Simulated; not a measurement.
**Run report: WH2SClF5, molecular dynamics (part 1 of 3)**

The run: molecular dynamics of WH2SClF5. Method and program: RHF/def2-SVP.

It belongs to a series of runs on one base structure; here: dynamics from the highest image of the converged band. Figures and captions count atoms from 1; the log counts them from 0 in places.

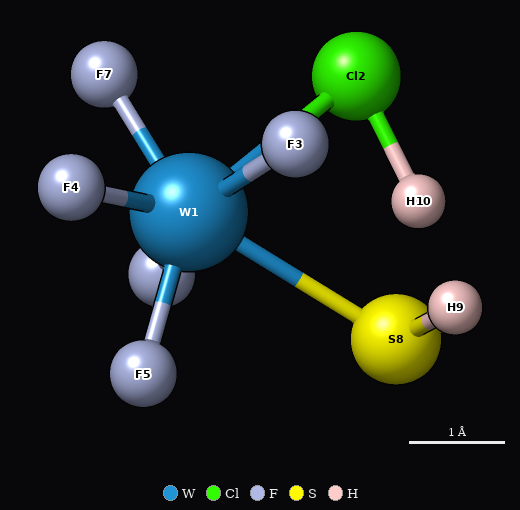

Fig. 1: The structure as given in the input (ball-and-stick view, seen at a tilt; atoms are numbered from 1 in the order of the input). Sticks mark near contacts. Bond lengths as drawn: Cl–H 1.51 Å, Cl–W 2.71 Å, F–W 1.83 to 1.84 Å, H–S 1.34 Å and S–W 2.60 Å.

The input
```yaml
crystal:
  periodic: [false, false, false]
  atoms:
    - { symbol: W, position_ang: [0.221779, 0.249917, -0.109894] }
    - { symbol: Cl, position_ang: [1.458043, -1.20558, 1.811666] }
    - { symbol: F, position_ang: [1.98693, 0.717385, -0.263977] }
    - { symbol: F, position_ang: [0.260329, 0.464098, -1.938174] }
    - { symbol: F, position_ang: [-0.867538, 1.701801, -0.378603] }
    - { symbol: F, position_ang: [-1.197282, -0.283262, 0.927772] }
    - { symbol: F, position_ang: [0.19062, -1.500118, -0.651479] }
    - { symbol: S, position_ang: [0.603545, 1.670199, 2.04001] }
    - { symbol: H, position_ang: [1.765455, 2.22639, 1.685082] }
    - { symbol: H, position_ang: [1.22962, 0.163572, 2.394595] }
basis:
  gaussian: { orbitals: def2-SVP }
hamiltonian:
  xc: hf
md:
  timestep: 0.5
  n_steps: 200
  ensemble: nve
  temperature: 300.0
  initial_velocities: maxwell_boltzmann
  seed: 10450
```

Run as:
```bash
dft run input.yaml --threads 4 --pin off --max-ram 5120MiB --backend cpu --events-out ev --progress --plain --runs-dir out
```

Log
```
Engine: dft, aarch64-unknown-linux-gnu
Functional definition: HF
  exchange = exact_x
  correlation = 0
1512 factors; integrals over basis functions are off by at most 3.3e-4 eV
mean field evaluation 1: about -38660.4934 eV, gradient 7.8e1 eV
mean field evaluation 2: about -38660.8125 eV, gradient 7.9e1 eV
mean field evaluation 4: about -38672.8447 eV, gradient 4.3e0 eV
mean field evaluation 8: about -38672.9638 eV, gradient 7.5e-1 eV
mean field evaluation 16: about -38672.9672 eV, gradient 1.1e-5 eV
mean field -38672.96716442 eV, -1421.2053298138 hartree, gradient 1.1e-5 eV, S^2 0.000000; 0 other end points of the search recorded, 0 dependent functions left out
the calculation of the forces begins
reference -38672.96716442 eV, -1421.2053298138 hartree; 47, 47 occupied and 101, 101 virtual orbitals, 1512 factors
md step     0: t =     0.00 fs  T =   300.0 K  F+E_penalty+E_count = -38672.96716442 eV  E_kin = 0.310224 eV  conserved = -38672.65694042 eV  (43 SCF iters)
these checks for a lower state are left out or cut short: starts, cluster_reference, orbital_swaps, neighbouring_geometries, increment
1512 factors; integrals over basis functions are off by at most 3.3e-4 eV
mean field -38672.96565774 eV, -1421.2052744445 hartree, gradient 1.1e-5 eV, S^2 0.000000; 0 other end points of the search recorded, 0 dependent functions left out
the calculation of the forces begins
reference -38672.96565774 eV, -1421.2052744445 hartree; 47, 47 occupied and 101, 101 virtual orbitals, 1512 factors
md step     1: t =     0.50 fs  T =   298.5 K  F+E_penalty+E_count = -38672.96565774 eV  E_kin = 0.308723 eV  conserved = -38672.65693508 eV  (45 SCF iters)
[... from here on the SCF iterations and repeated set-up lines of each step are left out, up to the last step ...]
md step     2: t =     1.00 fs  T =   294.6 K  F+E_penalty+E_count = -38672.96155286 eV  E_kin = 0.304636 eV  conserved = -38672.65691736 eV  (45 SCF iters)
md step     3: t =     1.50 fs  T =   288.4 K  F+E_penalty+E_count = -38672.95513454 eV  E_kin = 0.298244 eV  conserved = -38672.65689032 eV  (45 SCF iters)
md step     4: t =     2.00 fs  T =   280.4 K  F+E_penalty+E_count = -38672.94683424 eV  E_kin = 0.289976 eV  conserved = -38672.65685865 eV  (45 SCF iters)
md step     5: t =     2.50 fs  T =   271.1 K  F+E_penalty+E_count = -38672.93715610 eV  E_kin = 0.280329 eV  conserved = -38672.65682750 eV  (45 SCF iters)
md step     6: t =     3.00 fs  T =   260.9 K  F+E_penalty+E_count = -38672.92659827 eV  E_kin = 0.269798 eV  conserved = -38672.65680057 eV  (45 SCF iters)
md step     7: t =     3.50 fs  T =   250.3 K  F+E_penalty+E_count = -38672.91559351 eV  E_kin = 0.258814 eV  conserved = -38672.65677952 eV  (45 SCF iters)
md step     8: t =     4.00 fs  T =   239.6 K  F+E_penalty+E_count = -38672.90448323 eV  E_kin = 0.247720 eV  conserved = -38672.65676338 eV  (45 SCF iters)
md step     9: t =     4.50 fs  T =   229.0 K  F+E_penalty+E_count = -38672.89352931 eV  E_kin = 0.236779 eV  conserved = -38672.65674991 eV  (45 SCF iters)
md step    10: t =     5.00 fs  T =   218.8 K  F+E_penalty+E_count = -38672.88295040 eV  E_kin = 0.226214 eV  conserved = -38672.65673634 eV  (45 SCF iters)
md step    11: t =     5.50 fs  T =   209.1 K  F+E_penalty+E_count = -38672.87296485 eV  E_kin = 0.216244 eV  conserved = -38672.65672080 eV  (45 SCF iters)
md step    12: t =     6.00 fs  T =   200.3 K  F+E_penalty+E_count = -38672.86382024 eV  E_kin = 0.207117 eV  conserved = -38672.65670308 eV  (45 SCF iters)
md step    13: t =     6.50 fs  T =   192.6 K  F+E_penalty+E_count = -38672.85579676 eV  E_kin = 0.199112 eV  conserved = -38672.65668437 eV  (45 SCF iters)
md step    14: t =     7.00 fs  T =   186.2 K  F+E_penalty+E_count = -38672.84918492 eV  E_kin = 0.192517 eV  conserved = -38672.65666805 eV  (44 SCF iters)
md step    15: t =     7.50 fs  T =   181.4 K  F+E_penalty+E_count = -38672.84424005 eV  E_kin = 0.187583 eV  conserved = -38672.65665730 eV  (45 SCF iters)
md step    16: t =     8.00 fs  T =   178.4 K  F+E_penalty+E_count = -38672.84113145 eV  E_kin = 0.184477 eV  conserved = -38672.65665492 eV  (45 SCF iters)
md step    17: t =     8.50 fs  T =   177.2 K  F+E_penalty+E_count = -38672.83989682 eV  E_kin = 0.183234 eV  conserved = -38672.65666266 eV  (46 SCF iters)
md step    18: t =     9.00 fs  T =   177.7 K  F+E_penalty+E_count = -38672.84041405 eV  E_kin = 0.183733 eV  conserved = -38672.65668079 eV  (46 SCF iters)
md step    19: t =     9.50 fs  T =   179.6 K  F+E_penalty+E_count = -38672.84239749 eV  E_kin = 0.185690 eV  conserved = -38672.65670790 eV  (71 SCF iters)
md step    20: t =    10.00 fs  T =   182.5 K  F+E_penalty+E_count = -38672.84542135 eV  E_kin = 0.188680 eV  conserved = -38672.65674103 eV  (45 SCF iters)
md step    21: t =    10.50 fs  T =   185.9 K  F+E_penalty+E_count = -38672.84896737 eV  E_kin = 0.192191 eV  conserved = -38672.65677611 eV  (44 SCF iters)
md step    22: t =    11.00 fs  T =   189.2 K  F+E_penalty+E_count = -38672.85248942 eV  E_kin = 0.195681 eV  conserved = -38672.65680891 eV  (44 SCF iters)
md step    23: t =    11.50 fs  T =   192.1 K  F+E_penalty+E_count = -38672.85548244 eV  E_kin = 0.198647 eV  conserved = -38672.65683558 eV  (45 SCF iters)
md step    24: t =    12.00 fs  T =   194.1 K  F+E_penalty+E_count = -38672.85754278 eV  E_kin = 0.200689 eV  conserved = -38672.65685388 eV  (45 SCF iters)
md step    25: t =    12.50 fs  T =   194.9 K  F+E_penalty+E_count = -38672.85840450 eV  E_kin = 0.201541 eV  conserved = -38672.65686333 eV  (45 SCF iters)
md step    26: t =    13.00 fs  T =   194.5 K  F+E_penalty+E_count = -38672.85794468 eV  E_kin = 0.201079 eV  conserved = -38672.65686602 eV  (45 SCF iters)
md step    27: t =    13.50 fs  T =   192.7 K  F+E_penalty+E_count = -38672.85615449 eV  E_kin = 0.199289 eV  conserved = -38672.65686529 eV  (45 SCF iters)
md step    28: t =    14.00 fs  T =   189.8 K  F+E_penalty+E_count = -38672.85308903 eV  E_kin = 0.196224 eV  conserved = -38672.65686523 eV  (45 SCF iters)
md step    29: t =    14.50 fs  T =   185.6 K  F+E_penalty+E_count = -38672.84881075 eV  E_kin = 0.191944 eV  conserved = -38672.65686668 eV  (45 SCF iters)
md step    30: t =    15.00 fs  T =   180.3 K  F+E_penalty+E_count = -38672.84335910 eV  E_kin = 0.186488 eV  conserved = -38672.65687085 eV  (45 SCF iters)
md step    31: t =    15.50 fs  T =   173.9 K  F+E_penalty+E_count = -38672.83674704 eV  E_kin = 0.179872 eV  conserved = -38672.65687474 eV  (45 SCF iters)
md step    32: t =    16.00 fs  T =   166.5 K  F+E_penalty+E_count = -38672.82900314 eV  E_kin = 0.172130 eV  conserved = -38672.65687355 eV  (45 SCF iters)
md step    33: t =    16.50 fs  T =   158.0 K  F+E_penalty+E_count = -38672.82024111 eV  E_kin = 0.163379 eV  conserved = -38672.65686201 eV  (45 SCF iters)
md step    34: t =    17.00 fs  T =   148.8 K  F+E_penalty+E_count = -38672.81073707 eV  E_kin = 0.153901 eV  conserved = -38672.65683635 eV  (45 SCF iters)
md step    35: t =    17.50 fs  T =   139.4 K  F+E_penalty+E_count = -38672.80098707 eV  E_kin = 0.144192 eV  conserved = -38672.65679500 eV  (45 SCF iters)
md step    36: t =    18.00 fs  T =   130.5 K  F+E_penalty+E_count = -38672.79172396 eV  E_kin = 0.134984 eV  conserved = -38672.65673994 eV  (45 SCF iters)
md step    37: t =    18.50 fs  T =   123.0 K  F+E_penalty+E_count = -38672.78387715 eV  E_kin = 0.127199 eV  conserved = -38672.65667790 eV  (45 SCF iters)
md step    38: t =    19.00 fs  T =   117.8 K  F+E_penalty+E_count = -38672.77846815 eV  E_kin = 0.121850 eV  conserved = -38672.65661855 eV  (45 SCF iters)
md step    39: t =    19.50 fs  T =   115.9 K  F+E_penalty+E_count = -38672.77645482 eV  E_kin = 0.119881 eV  conserved = -38672.65657390 eV  (45 SCF iters)
md step    40: t =    20.00 fs  T =   118.0 K  F+E_penalty+E_count = -38672.77854535 eV  E_kin = 0.121990 eV  conserved = -38672.65655548 eV  (44 SCF iters)
md step    41: t =    20.50 fs  T =   124.2 K  F+E_penalty+E_count = -38672.78502315 eV  E_kin = 0.128452 eV  conserved = -38672.65657142 eV  (46 SCF iters)
md step    42: t =    21.00 fs  T =   134.4 K  F+E_penalty+E_count = -38672.79562873 eV  E_kin = 0.139005 eV  conserved = -38672.65662347 eV  (45 SCF iters)
md step    43: t =    21.50 fs  T =   147.8 K  F+E_penalty+E_count = -38672.80954016 eV  E_kin = 0.152834 eV  conserved = -38672.65670572 eV  (45 SCF iters)
md step    44: t =    22.00 fs  T =   163.1 K  F+E_penalty+E_count = -38672.82547073 eV  E_kin = 0.168665 eV  conserved = -38672.65680548 eV  (44 SCF iters)
md step    45: t =    22.50 fs  T =   178.9 K  F+E_penalty+E_count = -38672.84186985 eV  E_kin = 0.184963 eV  conserved = -38672.65690639 eV  (44 SCF iters)
md step    46: t =    23.00 fs  T =   193.6 K  F+E_penalty+E_count = -38672.85718239 eV  E_kin = 0.200191 eV  conserved = -38672.65699137 eV  (44 SCF iters)
md step    47: t =    23.50 fs  T =   206.0 K  F+E_penalty+E_count = -38672.87010946 eV  E_kin = 0.213062 eV  conserved = -38672.65704744 eV  (45 SCF iters)
md step    48: t =    24.00 fs  T =   215.4 K  F+E_penalty+E_count = -38672.87981071 eV  E_kin = 0.222743 eV  conserved = -38672.65706778 eV  (44 SCF iters)
md step    49: t =    24.50 fs  T =   221.4 K  F+E_penalty+E_count = -38672.88601163 eV  E_kin = 0.228960 eV  conserved = -38672.65705213 eV  (44 SCF iters)
md step    50: t =    25.00 fs  T =   224.4 K  F+E_penalty+E_count = -38672.88900607 eV  E_kin = 0.232000 eV  conserved = -38672.65700611 eV  (45 SCF iters)
md step    51: t =    25.50 fs  T =   225.0 K  F+E_penalty+E_count = -38672.88956662 eV  E_kin = 0.232627 eV  conserved = -38672.65693961 eV  (73 SCF iters)
md step    52: t =    26.00 fs  T =   224.3 K  F+E_penalty+E_count = -38672.88879214 eV  E_kin = 0.231928 eV  conserved = -38672.65686387 eV  (45 SCF iters)
md step    53: t =    26.50 fs  T =   223.5 K  F+E_penalty+E_count = -38672.88792780 eV  E_kin = 0.231137 eV  conserved = -38672.65679051 eV  (45 SCF iters)
md step    54: t =    27.00 fs  T =   223.8 K  F+E_penalty+E_count = -38672.88818074 eV  E_kin = 0.231450 eV  conserved = -38672.65673068 eV  (45 SCF iters)
md step    55: t =    27.50 fs  T =   226.1 K  F+E_penalty+E_count = -38672.89054409 eV  E_kin = 0.233849 eV  conserved = -38672.65669484 eV  (45 SCF iters)
md step    56: t =    28.00 fs  T =   231.1 K  F+E_penalty+E_count = -38672.89563138 eV  E_kin = 0.238938 eV  conserved = -38672.65669324 eV  (46 SCF iters)
md step    57: t =    28.50 fs  T =   238.7 K  F+E_penalty+E_count = -38672.90352219 eV  E_kin = 0.246788 eV  conserved = -38672.65673420 eV  (46 SCF iters)
md step    58: t =    29.00 fs  T =   248.4 K  F+E_penalty+E_count = -38672.91363915 eV  E_kin = 0.256817 eV  conserved = -38672.65682179 eV  (45 SCF iters)
md step    59: t =    29.50 fs  T =   258.9 K  F+E_penalty+E_count = -38672.92469903 eV  E_kin = 0.267749 eV  conserved = -38672.65695030 eV  (46 SCF iters)
md step    60: t =    30.00 fs  T =   268.6 K  F+E_penalty+E_count = -38672.93481236 eV  E_kin = 0.277712 eV  conserved = -38672.65710037 eV  (45 SCF iters)
md step    61: t =    30.50 fs  T =   275.2 K  F+E_penalty+E_count = -38672.94180295 eV  E_kin = 0.284568 eV  conserved = -38672.65723459 eV  (46 SCF iters)
md step    62: t =    31.00 fs  T =   277.0 K  F+E_penalty+E_count = -38672.94378788 eV  E_kin = 0.286485 eV  conserved = -38672.65730294 eV  (45 SCF iters)
md step    63: t =    31.50 fs  T =   273.4 K  F+E_penalty+E_count = -38672.93993734 eV  E_kin = 0.282680 eV  conserved = -38672.65725707 eV  (45 SCF iters)
md step    64: t =    32.00 fs  T =   265.1 K  F+E_penalty+E_count = -38672.93117536 eV  E_kin = 0.274097 eV  conserved = -38672.65707809 eV  (45 SCF iters)
md step    65: t =    32.50 fs  T =   254.9 K  F+E_penalty+E_count = -38672.92042230 eV  E_kin = 0.263621 eV  conserved = -38672.65680119 eV  (45 SCF iters)
md step    66: t =    33.00 fs  T =   247.1 K  F+E_penalty+E_count = -38672.91201602 eV  E_kin = 0.255496 eV  conserved = -38672.65651982 eV  (45 SCF iters)
md step    67: t =    33.50 fs  T =   245.6 K  F+E_penalty+E_count = -38672.91028202 eV  E_kin = 0.253930 eV  conserved = -38672.65635162 eV  (45 SCF iters)
md step    68: t =    34.00 fs  T =   252.8 K  F+E_penalty+E_count = -38672.91778294 eV  E_kin = 0.261409 eV  conserved = -38672.65637437 eV  (44 SCF iters)
md step    69: t =    34.50 fs  T =   268.4 K  F+E_penalty+E_count = -38672.93419795 eV  E_kin = 0.277589 eV  conserved = -38672.65660944 eV  (44 SCF iters)
md step    70: t =    35.00 fs  T =   289.6 K  F+E_penalty+E_count = -38672.95633669 eV  E_kin = 0.299432 eV  conserved = -38672.65690497 eV  (44 SCF iters)
md step    71: t =    35.50 fs  T =   311.9 K  F+E_penalty+E_count = -38672.97967507 eV  E_kin = 0.322502 eV  conserved = -38672.65717281 eV  (44 SCF iters)
md step    72: t =    36.00 fs  T =   331.4 K  F+E_penalty+E_count = -38673.00002557 eV  E_kin = 0.342700 eV  conserved = -38672.65732573 eV  (44 SCF iters)
md step    73: t =    36.50 fs  T =   345.8 K  F+E_penalty+E_count = -38673.01491520 eV  E_kin = 0.357578 eV  conserved = -38672.65733756 eV  (44 SCF iters)
md step    74: t =    37.00 fs  T =   354.7 K  F+E_penalty+E_count = -38673.02403859 eV  E_kin = 0.366805 eV  conserved = -38672.65723363 eV  (44 SCF iters)
md step    75: t =    37.50 fs  T =   359.6 K  F+E_penalty+E_count = -38673.02891228 eV  E_kin = 0.371846 eV  conserved = -38672.65706593 eV  (44 SCF iters)
md step    76: t =    38.00 fs  T =   362.8 K  F+E_penalty+E_count = -38673.03210037 eV  E_kin = 0.375213 eV  conserved = -38672.65688759 eV  (44 SCF iters)
md step    77: t =    38.50 fs  T =   367.1 K  F+E_penalty+E_count = -38673.03638455 eV  E_kin = 0.379645 eV  conserved = -38672.65674004 eV  (44 SCF iters)
md step    78: t =    39.00 fs  T =   374.7 K  F+E_penalty+E_count = -38673.04409594 eV  E_kin = 0.387447 eV  conserved = -38672.65664938 eV  (44 SCF iters)
md step    79: t =    39.50 fs  T =   386.9 K  F+E_penalty+E_count = -38673.05667988 eV  E_kin = 0.400051 eV  conserved = -38672.65662847 eV  (44 SCF iters)
md step    80: t =    40.00 fs  T =   404.0 K  F+E_penalty+E_count = -38673.07447471 eV  E_kin = 0.417795 eV  conserved = -38672.65668007 eV  (44 SCF iters)
md step    81: t =    40.50 fs  T =   425.4 K  F+E_penalty+E_count = -38673.09666301 eV  E_kin = 0.439865 eV  conserved = -38672.65679834 eV  (44 SCF iters)
md step    82: t =    41.00 fs  T =   449.1 K  F+E_penalty+E_count = -38673.12137349 eV  E_kin = 0.464406 eV  conserved = -38672.65696746 eV  (44 SCF iters)
md step    83: t =    41.50 fs  T =   472.7 K  F+E_penalty+E_count = -38673.14595002 eV  E_kin = 0.488790 eV  conserved = -38672.65716005 eV  (44 SCF iters)
md step    84: t =    42.00 fs  T =   493.3 K  F+E_penalty+E_count = -38673.16742379 eV  E_kin = 0.510088 eV  conserved = -38672.65733552 eV  (71 SCF iters)
md step    85: t =    42.50 fs  T =   508.4 K  F+E_penalty+E_count = -38673.18319996 eV  E_kin = 0.525766 eV  conserved = -38672.65743420 eV  (44 SCF iters)
md step    86: t =    43.00 fs  T =   516.9 K  F+E_penalty+E_count = -38673.19192210 eV  E_kin = 0.534519 eV  conserved = -38672.65740315 eV  (44 SCF iters)
md step    87: t =    43.50 fs  T =   519.3 K  F+E_penalty+E_count = -38673.19425527 eV  E_kin = 0.537031 eV  conserved = -38672.65722382 eV  (44 SCF iters)
md step    88: t =    44.00 fs  T =   518.6 K  F+E_penalty+E_count = -38673.19318690 eV  E_kin = 0.536262 eV  conserved = -38672.65692510 eV  (44 SCF iters)
md step    89: t =    44.50 fs  T =   519.2 K  F+E_penalty+E_count = -38673.19348431 eV  E_kin = 0.536880 eV  conserved = -38672.65660404 eV  (44 SCF iters)
md step    90: t =    45.00 fs  T =   525.9 K  F+E_penalty+E_count = -38673.20017469 eV  E_kin = 0.543785 eV  conserved = -38672.65638996 eV  (44 SCF iters)
md step    91: t =    45.50 fs  T =   541.7 K  F+E_penalty+E_count = -38673.21657801 eV  E_kin = 0.560200 eV  conserved = -38672.65637835 eV  (44 SCF iters)
md step    92: t =    46.00 fs  T =   567.0 K  F+E_penalty+E_count = -38673.24287969 eV  E_kin = 0.586308 eV  conserved = -38672.65657157 eV  (44 SCF iters)
md step    93: t =    46.50 fs  T =   598.8 K  F+E_penalty+E_count = -38673.27606461 eV  E_kin = 0.619214 eV  conserved = -38672.65685103 eV  (44 SCF iters)
md step    94: t =    47.00 fs  T =   632.7 K  F+E_penalty+E_count = -38673.31141087 eV  E_kin = 0.654258 eV  conserved = -38672.65715270 eV  (44 SCF iters)
md step    95: t =    47.50 fs  T =   664.3 K  F+E_penalty+E_count = -38673.34425362 eV  E_kin = 0.686927 eV  conserved = -38672.65732657 eV  (44 SCF iters)
md step    96: t =    48.00 fs  T =   690.8 K  F+E_penalty+E_count = -38673.37171287 eV  E_kin = 0.714361 eV  conserved = -38672.65735188 eV  (44 SCF iters)
md step    97: t =    48.50 fs  T =   711.7 K  F+E_penalty+E_count = -38673.39318241 eV  E_kin = 0.735927 eV  conserved = -38672.65725527 eV  (44 SCF iters)
md step    98: t =    49.00 fs  T =   728.1 K  F+E_penalty+E_count = -38673.40999110 eV  E_kin = 0.752898 eV  conserved = -38672.65709325 eV  (44 SCF iters)
md step    99: t =    49.50 fs  T =   742.3 K  F+E_penalty+E_count = -38673.42456460 eV  E_kin = 0.767642 eV  conserved = -38672.65692281 eV  (44 SCF iters)
md step   100: t =    50.00 fs  T =   757.0 K  F+E_penalty+E_count = -38673.43953683 eV  E_kin = 0.782751 eV  conserved = -38672.65678603 eV  (43 SCF iters)
md step   101: t =    50.50 fs  T =   774.0 K  F+E_penalty+E_count = -38673.45706752 eV  E_kin = 0.800361 eV  conserved = -38672.65670648 eV  (44 SCF iters)
md step   102: t =    51.00 fs  T =   794.7 K  F+E_penalty+E_count = -38673.47843779 eV  E_kin = 0.821744 eV  conserved = -38672.65669336 eV  (43 SCF iters)
md step   103: t =    51.50 fs  T =   819.2 K  F+E_penalty+E_count = -38673.50387947 eV  E_kin = 0.847133 eV  conserved = -38672.65674607 eV  (44 SCF iters)
md step   104: t =    52.00 fs  T =   846.8 K  F+E_penalty+E_count = -38673.53256784 eV  E_kin = 0.875710 eV  conserved = -38672.65685797 eV  (43 SCF iters)
md step   105: t =    52.50 fs  T =   875.9 K  F+E_penalty+E_count = -38673.56272933 eV  E_kin = 0.905713 eV  conserved = -38672.65701647 eV  (43 SCF iters)
md step   106: t =    53.00 fs  T =   903.9 K  F+E_penalty+E_count = -38673.59185096 eV  E_kin = 0.934664 eV  conserved = -38672.65718683 eV  (44 SCF iters)
```

Timing: the run behind this (10 atoms in its input) took 6.7 min (wall time) on 4 threads of Arm Neoverse V2, with a peak memory of 0.47 GiB. The host was shared, and the program was a development build.
